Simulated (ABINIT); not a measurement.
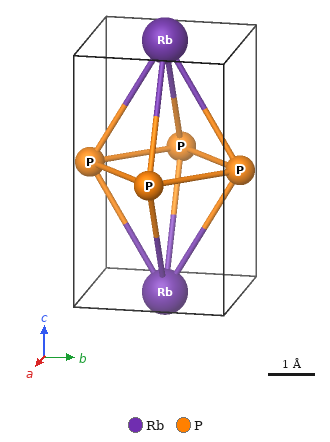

*The input geometry (ball-and-stick view of the cell of the calculation, seen slightly off an axis). An atom can appear more than once, as a periodic image.*

**Phonon calculation, with input and output: RbP₂ (part 1 of 2)**

- system: RbP₂ (P4/mmm, 3 atoms in the cell)
- method: Kohn-Sham DFT of a periodic cell, PBEsol, PseudoDojo NC SR PBEsol v0.4 stringent, no spin polarisation (ABINIT 10.8.3)

The structure was built on a prototype by a generator; it need not be a known phase.

**Log**
```
.Version 10.8.3 of ABINIT
 DATASET    1 : space group P4/m m m (#123); Bravais tP (primitive tetrag.)
================================================================================
 Values of the parameters that define the memory need for DATASET  1.
     intxc =       0    ionmov =       0      iscf =       7    lmnmax =       6
     lnmax =       6     mgfft =      48  mpssoang =       3    mqgrid =    3001
     natom =       3  nloc_mem =       1    nspden =       1   nspinor =       1
    nsppol =       1      nsym =      16    n1xccc =    2501    ntypat =       2
    occopt =       3   xclevel =       2
       mpw =        2409          nfft =       43200          nkpt =          12
================================================================================
================================================================================

 DATASET    2 : space group P4/m m m (#123); Bravais tP (primitive tetrag.)
================================================================================
 Values of the parameters that define the memory need for DATASET  2 (RF).
     intxc =       0      iscf =       7    lmnmax =       6     lnmax =       6
     mgfft =      48  mpssoang =       3    mqgrid =    3001     natom =       3
  nloc_mem =       1    nspden =       1   nspinor =       1    nsppol =       1
      nsym =      16    n1xccc =    2501    ntypat =       2    occopt =       3
   xclevel =       2
      nfft =       43200          nkpt =          72
================================================================================
================================================================================

--------------------------------------------------------------------------------
------------- Echo of variables that govern the present computation ------------
--------------------------------------------------------------------------------
 -outvars: echo values of preprocessed input variables --------
            acell      1.0000000000E+00  1.0000000000E+00  1.0000000000E+00 Bohr
              amu      8.54678000E+01  3.09737620E+01
          chkprim           0
      chksymtnons           0
             ecut      2.30000000E+01 Hartree
           ecutsm      5.00000000E-01 Hartree
           getwfk1          0
           getwfk2          1
              ixc     -116133
           jdtset        1    2
                       outvar_i_n : Printing only first  50 k-points.
           kptopt1          1
           kptopt2          2
         kptrlatt        6    0    0      0    6    0      0    0    4
          kptrlen      3.87066575E+01
            natom           3
            nband1         18
            nband2         18
           nbdbuf1          4
           nbdbuf2          2
           ndtset           2
            ngfft          30      30      48
             nkpt1         12
             nkpt2         72
            nline1          6
            nline2          4
             nqpt1          0
             nqpt2          1
            nstep          80
             nsym          16
           ntypat           2
                       prtocc : prtvol=0, do not print more k-points.
           occopt           3
        optdriver1          0
        optdriver2          1
           prtden           0
        prtebands           0
           prteig           0
            prtwf1          1
            prtwf2          0
           rfphon1          0
           rfphon2          1
            rprim      6.4511095899E+00  0.0000000000E+00  0.0000000000E+00
                       0.0000000000E+00  6.4511095899E+00  0.0000000000E+00
                       0.0000000000E+00  0.0000000000E+00  1.0930856943E+01
           shiftk      5.00000000E-01  5.00000000E-01  5.00000000E-01
          spgroup         123
           tolsym      1.00000000E-06
           tolvrs1     1.00000000E-15
           tolvrs2     1.00000000E-09
           tolwfr1     1.00000000E-14
           tolwfr2     0.00000000E+00
           tsmear      1.83746611E-03 Hartree
            typat      1  2  2
                       outvars : Printing only first  50 k-points.
           xangst      1.7068900888E+00  1.7068900888E+00  0.0000000000E+00
                       0.0000000000E+00  1.7068900888E+00  2.8921801930E+00
                       1.7068900888E+00  0.0000000000E+00  2.8921801930E+00
            xcart      3.2255547949E+00  3.2255547949E+00  0.0000000000E+00
                       0.0000000000E+00  3.2255547949E+00  5.4654284716E+00
                       3.2255547949E+00  0.0000000000E+00  5.4654284716E+00
             xred      5.0000000000E-01  5.0000000000E-01  0.0000000000E+00
                       0.0000000000E+00  5.0000000000E-01  5.0000000000E-01
                       5.0000000000E-01  0.0000000000E+00  5.0000000000E-01
            znucl       37.00000   15.00000

================================================================================

 chkinp: Checking input parameters for consistency, jdtset=   1.

 chkinp: Checking input parameters for consistency, jdtset=   2.

================================================================================
== DATASET  1 ==================================================================

--- !DatasetInfo
iteration_state: {dtset: 1, }
dimensions: {natom: 3, nkpt: 12, mband: 18, nsppol: 1, nspinor: 1, nspden: 1, mpw: 2409, }
cutoff_energies: {ecut:  23.0, pawecutdg:  -1.0, }
electrons: {nelect:   1.90000000E+01, charge:   0.00000000E+00, occopt:   3.00000000E+00, tsmear:   1.83746611E-03, }
meta: {optdriver: 0, ionmov: 0, optcell: 0, iscf: 7, paral_kgb: 0, }
...

 Real(R)+Recip(G) space primitive vectors, cartesian coordinates (Bohr,Bohr^-1):
 R(1)=  6.4511096  0.0000000  0.0000000  G(1)=  0.1550121  0.0000000  0.0000000
 R(2)=  0.0000000  6.4511096  0.0000000  G(2)=  0.0000000  0.1550121  0.0000000
 R(3)=  0.0000000  0.0000000 10.9308569  G(3)=  0.0000000  0.0000000  0.0914841
 Unit cell volume ucvol=  4.5490745E+02 bohr^3
 Angles (23,13,12)=  9.00000000E+01  9.00000000E+01  9.00000000E+01 degrees

 getcut: wavevector=  0.0000  0.0000  0.0000  ngfft=  30  30  48
         ecut(hartree)=     23.000   => boxcut(ratio)=   2.03403

--- Pseudopotential description ------------------------------------------------
- pspini: atom type   1  psp file is ./Rb.upf
  37.00000   9.00000  180301                  znucl, zion, pspdat
12 -116133 2 -1 2280                          pspcod,pspxc,lmax,lloc,mmax
     nproj     2     2     2

- pspini: atom type   2  psp file is ./P.upf
  15.00000   5.00000  180301                  znucl, zion, pspdat
12 -116133 2 -1 1298                          pspcod,pspxc,lmax,lloc,mmax
     nproj     2     2     2

   9.33060148E+02                                ecore*ucvol(ha*bohr**3)
--------------------------------------------------------------------------------

================================================================================

--- !BeginCycle
iteration_state: {dtset: 1, }
solver: {iscf: 7, nstep: 80, nline: 6, wfoptalg: 0, }
tolerances: {tolwfr: 1.00E-14, tolvrs: 1.00E-15, }
...

     iter   Etot(hartree)      deltaE(h)  residm     vres2
 ETOT  1  -40.861746027695    -4.086E+01 1.296E-02 1.759E+02
 ETOT  2  -40.890853077531    -2.911E-02 1.282E-05 2.204E+01
 ETOT  3  -40.892405517318    -1.552E-03 8.576E-05 1.703E+00
 ETOT  4  -40.892530622363    -1.251E-04 6.742E-06 6.858E-02
 ETOT  5  -40.892535888698    -5.266E-06 4.412E-07 4.785E-03
 ETOT  6  -40.892536217233    -3.285E-07 4.884E-08 8.837E-05
 ETOT  7  -40.892536223645    -6.412E-09 7.259E-10 1.102E-05
 ETOT  8  -40.892536224778    -1.134E-09 8.065E-11 3.034E-07
 ETOT  9  -40.892536224804    -2.596E-11 2.003E-12 5.398E-09
 ETOT 10  -40.892536224805    -5.329E-13 2.133E-14 2.066E-10
 ETOT 11  -40.892536224805    -2.842E-14 9.901E-15 2.969E-12
 ETOT 12  -40.892536224804     2.629E-13 9.658E-15 3.075E-14
 ETOT 13  -40.892536224805    -4.619E-13 9.671E-15 3.810E-15
 ETOT 14  -40.892536224805     2.132E-13 9.667E-15 5.150E-17

 At SCF step   14  max residual=  9.67E-15 < tolwfr=  1.00E-14 AND vres2   =  5.15E-17 < tolvrs=  1.00E-15 =>converged.

 Cartesian components of stress tensor (hartree/bohr^3)
  sigma(1 1)= -8.11453039E-05  sigma(3 2)=  0.00000000E+00
  sigma(2 2)= -8.11453039E-05  sigma(3 1)=  0.00000000E+00
  sigma(3 3)=  1.25581473E-05  sigma(2 1)=  0.00000000E+00

--- !ResultsGS
iteration_state: {dtset: 1, }
comment   : Summary of ground state results
lattice_vectors:
- [  6.4511096,   0.0000000,   0.0000000, ]
- [  0.0000000,   6.4511096,   0.0000000, ]
- [  0.0000000,   0.0000000,  10.9308569, ]
lattice_lengths: [   6.45111,    6.45111,   10.93086, ]
lattice_angles: [ 90.000,  90.000,  90.000, ] # degrees, (23, 13, 12)
lattice_volume:   4.5490745E+02
convergence: {deltae:  2.132E-13, res2:  5.150E-17, residm:  9.667E-15, diffor: null, }
etotal    :  -4.08925362E+01
entropy   :   0.00000000E+00
fermie    :   2.03596173E-01
cartesian_stress_tensor: # hartree/bohr^3
- [ -8.11453039E-05,   0.00000000E+00,   0.00000000E+00, ]
- [  0.00000000E+00,  -8.11453039E-05,   0.00000000E+00, ]
- [  0.00000000E+00,   0.00000000E+00,   1.25581473E-05, ]
pressure_GPa:   1.4684E+00
xred      :
- [  5.0000E-01,   5.0000E-01,   0.0000E+00, Rb]
- [  0.0000E+00,   5.0000E-01,   5.0000E-01,  P]
- [  5.0000E-01,   0.0000E+00,   5.0000E-01,  P]
cartesian_forces: # hartree/bohr
- [ -0.00000000E+00,  -0.00000000E+00,  -0.00000000E+00, ]
- [ -0.00000000E+00,  -0.00000000E+00,  -0.00000000E+00, ]
- [ -0.00000000E+00,  -0.00000000E+00,  -0.00000000E+00, ]
force_length_stats: {min:   0.00000000E+00, max:   0.00000000E+00, mean:   0.00000000E+00, }
...

 Integrated electronic density in atomic spheres:
 ------------------------------------------------
 Atom  Sphere_radius  Integrated_density
    1        2.00000          6.05545609
    2        2.00000          2.73194105
    3        2.00000          2.73194105
================================================================================

 ----iterations are completed or convergence reached----

 Mean square residual over all n,k,spin=   25.717E-16; max=  96.668E-16
 reduced coordinates (array xred) for    3 atoms
       0.500000000000      0.500000000000      0.000000000000
       0.000000000000      0.500000000000      0.500000000000
       0.500000000000      0.000000000000      0.500000000000
 rms dE/dt=  0.0000E+00; max dE/dt=  0.0000E+00; dE/dt below (all hartree)
    1       0.000000000000      0.000000000000      0.000000000000
    2       0.000000000000      0.000000000000      0.000000000000
    3       0.000000000000      0.000000000000      0.000000000000

 cartesian coordinates (angstrom) at end:
    1      1.70689008884846     1.70689008884846     0.00000000000000
    2      0.00000000000000     1.70689008884846     2.89218019302905
    3      1.70689008884846     0.00000000000000     2.89218019302905

 cartesian forces (hartree/bohr) at end:
    1     -0.00000000000000    -0.00000000000000    -0.00000000000000
    2     -0.00000000000000    -0.00000000000000    -0.00000000000000
    3     -0.00000000000000    -0.00000000000000    -0.00000000000000
 frms,max,avg= 0.0000000E+00 0.0000000E+00   0.000E+00  0.000E+00  0.000E+00 h/b

 cartesian forces (eV/Angstrom) at end:
    1     -0.00000000000000    -0.00000000000000    -0.00000000000000
    2     -0.00000000000000    -0.00000000000000    -0.00000000000000
    3     -0.00000000000000    -0.00000000000000    -0.00000000000000
 frms,max,avg= 0.0000000E+00 0.0000000E+00   0.000E+00  0.000E+00  0.000E+00 e/A
 length scales=  1.000000000000  1.000000000000  1.000000000000 bohr
              =  0.529177210544  0.529177210544  0.529177210544 angstroms
 Fermi (or HOMO) energy (hartree) =   0.20360   Average Vxc (hartree)=  -0.35359
 Eigenvalues (hartree) for nkpt=  12  k points:
 kpt#   1, nband= 18, wtk=  0.05556, kpt=  0.0833  0.0833  0.1250 (reduced coord)
  -0.84330   -0.32040   -0.25792   -0.24258   -0.24245    0.00154    0.04531    0.05924
   0.13848    0.21175    0.26601    0.31957    0.33490    0.37373    0.38820    0.42301
   0.44550    0.46906
      occupation numbers for kpt#   1
   2.00000    2.00000    2.00000    2.00000    2.00000    2.00000    2.00000    2.00000
   2.00000    0.02339    0.00000    0.00000    0.00000    0.00000    0.00000    0.00000
   0.00000    0.00000
 prteigrs : prtvol=0 or 1, do not print more k-points.

--- !EnergyTerms
iteration_state     : {dtset: 1, }
comment             : Components of total free energy in Hartree
kinetic             :  1.23920712125833E+01
hartree             :  4.87512097682142E+00
xc                  : -1.11509071755073E+01
Ewald energy        : -3.33862895419027E+01
psp_core            :  2.05109884900682E+00
local_psp           : -1.66183656452832E+01
non_local_psp       :  9.45364796670399E-01
internal            : -4.08919065276113E+01
'-kT*entropy'       : -6.29697193390316E-04
total_energy        : -4.08925362248047E+01
total_energy_eV     : -1.11274259779093E+03
band_energy         : -3.30350300218291E+00
...

 Cartesian components of stress tensor (hartree/bohr^3)
  sigma(1 1)= -8.11453039E-05  sigma(3 2)=  0.00000000E+00
  sigma(2 2)= -8.11453039E-05  sigma(3 1)=  0.00000000E+00
  sigma(3 3)=  1.25581473E-05  sigma(2 1)=  0.00000000E+00

-Cartesian components of stress tensor (GPa)         [Pressure=  1.4684E+00 GPa]
- sigma(1 1)= -2.38737727E+00  sigma(3 2)=  0.00000000E+00
- sigma(2 2)= -2.38737727E+00  sigma(3 1)=  0.00000000E+00
- sigma(3 3)=  3.69473448E-01  sigma(2 1)=  0.00000000E+00

================================================================================
== DATASET  2 ==================================================================

--- !DatasetInfo
iteration_state: {dtset: 2, }
dimensions: {natom: 3, nkpt: 72, mband: 18, nsppol: 1, nspinor: 1, nspden: 1, mpw: 2409, }
cutoff_energies: {ecut:  23.0, pawecutdg:  -1.0, }
electrons: {nelect:   1.90000000E+01, charge:   0.00000000E+00, occopt:   3.00000000E+00, tsmear:   1.83746611E-03, }
meta: {optdriver: 1, rfphon: 1, }
...

 mkfilename : getwfk/=0, take file _WFK from output of DATASET   1.

 Real(R)+Recip(G) space primitive vectors, cartesian coordinates (Bohr,Bohr^-1):
 R(1)=  6.4511096  0.0000000  0.0000000  G(1)=  0.1550121  0.0000000  0.0000000
 R(2)=  0.0000000  6.4511096  0.0000000  G(2)=  0.0000000  0.1550121  0.0000000
 R(3)=  0.0000000  0.0000000 10.9308569  G(3)=  0.0000000  0.0000000  0.0914841
 Unit cell volume ucvol=  4.5490745E+02 bohr^3
 Angles (23,13,12)=  9.00000000E+01  9.00000000E+01  9.00000000E+01 degrees
 setup1 : take into account q-point for computing boxcut.
```

A run of the PBEsol phonon calculation behind this took 99 s of wall time on one thread of Arm Neoverse V2. The host was shared with other jobs.
